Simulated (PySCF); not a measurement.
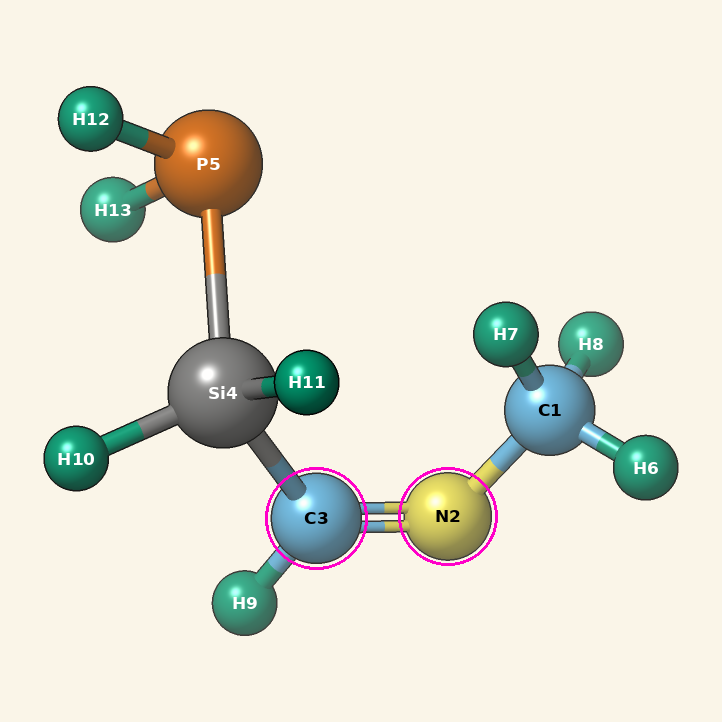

Atoms fade into the background with distance from the viewer. Circles mark the stereogenic atoms. The computed structure is the end point of a PBE0-D3(BJ)/def2-SVP optimisation. No frequency run is at hand to confirm it as a minimum.

### Give the R/S and E/Z labels.

N2=C3: Z.

### Give a SMILES with the stereochemistry.

C/N=C\[SiH2]P

The PBE0-D3(BJ)/def2-SVP geometry optimisation behind this (13 atoms in its input) took 49 s of wall time on one thread (processor not recorded).
